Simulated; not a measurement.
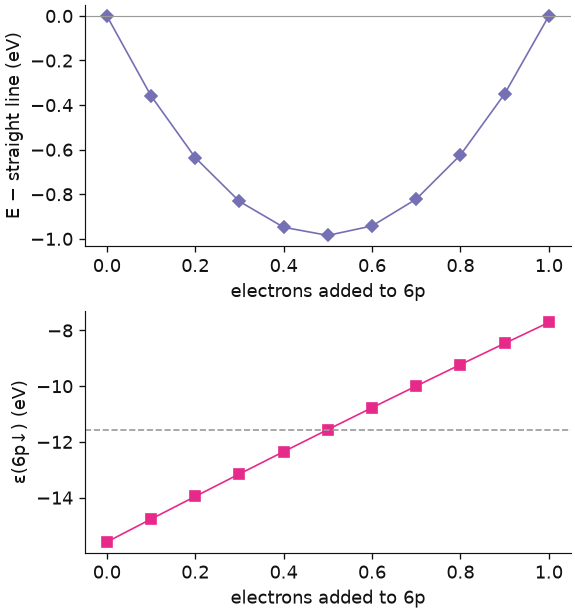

Level of theory: scalar-relativistic Kohn-Sham, PBE, spin-polarised, spherical densities, point nucleus. Computed with the in-house radial solver. The occupation of the 6p shell is varied from Rn⁺ ([Xe] 4f14 5d10 6s2 6p5 (high spin)) to Rn ([Xe] 4f14 5d10 6s2 6p6), with spherical fractional occupations. The plot shows the total energy less the straight line between the end points, and the eigenvalue of 6p↓ (the dashed line is minus the energy to take the whole electron out).

### Describe the curve.

The curve is convex (below the straight line), with the largest deviation among the points computed, −0.98 eV, at 0.5. The end points differ by 11.6 eV, the energy to take the electron out. The eigenvalue, which is the slope of the energy (Janak's theorem), moves from −15.6 eV at 0 to −7.72 eV at 1; for a straight line it would stay constant, and a parabola would sag by an eighth of this change, scaled to a whole electron, 0.98 eV. Convexity is the mark of the delocalisation error, which puts fractional charges too low; for p, d and f shells the spherical spreading of the fraction adds to it.

Timing: 11 timed runs behind this took 0.24 to 0.25 s of wall time each (median 0.24 s), on one thread (processor not recorded).
